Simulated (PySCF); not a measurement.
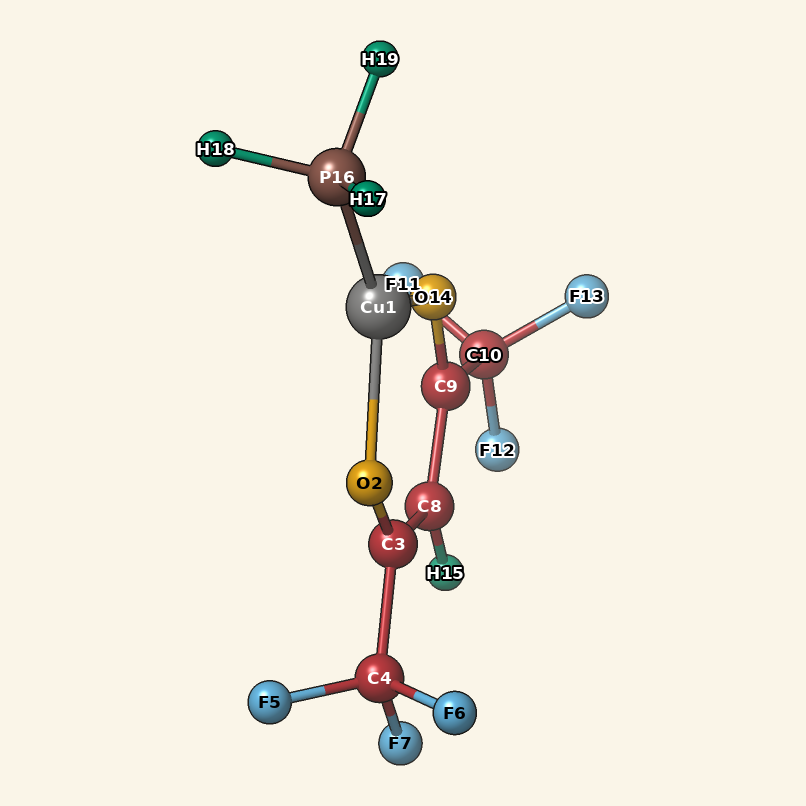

O14 lies behind Cu1. The molecule seen a little off the Cu1–O14 bond, Cu1 in front. Distant atoms are faded towards the background colour. Charge 0, singlet. The geometry was computed by an optimisation with PBE0-D3(BJ)/def2-SVP. No frequency run is at hand to confirm it as a minimum.

Q: What is the torsion angle P16–Cu1–O14–C9? The sign is positive where the front bond must turn clockwise to cover the back bond.

A: −176°, antiperiplanar (anti).

Timing: the PBE0-D3(BJ)/def2-SVP geometry optimisation behind this (19 atoms in its input) took 8.8 min of wall time on 2 threads of AMD EPYC 9R45, with a peak memory of 1.9 GiB. The host was shared with other jobs.
